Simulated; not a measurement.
```sh
dft run in.yaml --threads 2 --pin off --events-out ev --progress --plain --max-ram 5222MiB
```

```yaml
crystal:
  periodic: [false, false, false]
  atoms:
    - {symbol: C, position_ang: [-0.073901, -0.313541, -2.305260]}
    - {symbol: N, position_ang: [-0.040388, -0.180984, -1.168694]}
    - {symbol: H, position_ang: [-0.105087, -0.437066, -3.366596]}
    - {symbol: Se, position_ang: [0.359473, 0.894861, 2.747646]}
    - {symbol: H, position_ang: [0.168975, 0.414607, 1.372916]}
    - {symbol: H, position_ang: [-0.290543, -0.299201, 3.297689]}
basis:
  gaussian: {orbitals: "def2-TZVPPD.json"}
hamiltonian: {xc: {name: wB97M-V}}
```

Geometry: a pair of rigid molecules at a changed separation.

Work out the structure from the coordinates.

It has 6 atoms: 1 carbon, 3 hydrogen, 1 nitrogen and 1 selenium (CH₃NSe). SMILES: `C#N.[SeH2]`. Judged by distances it falls into 2 fragments: CHN, H2Se. It has no ring. Among its groups: nitrile. All atoms lie on one plane. Coordination: 1 C linear; 1 Se bent.

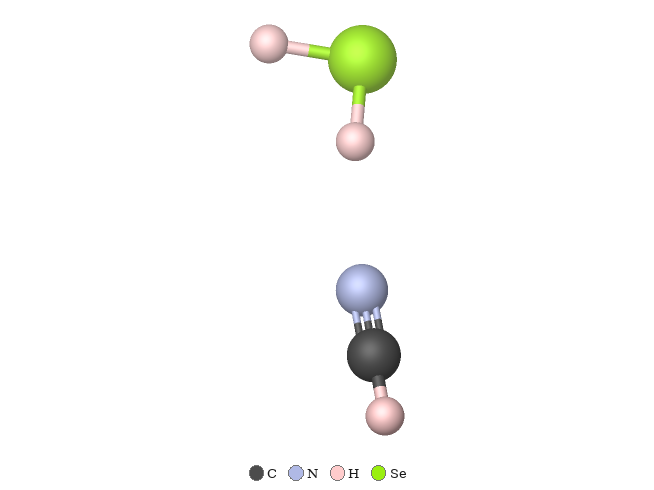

Run time: the wB97M-V/def2-TZVPPD run behind this (6 atoms in its input) took 4.7 s (wall time) on 2 threads of Intel Xeon Platinum 8559C. The host was shared, so the time is rough. The program was a development build.
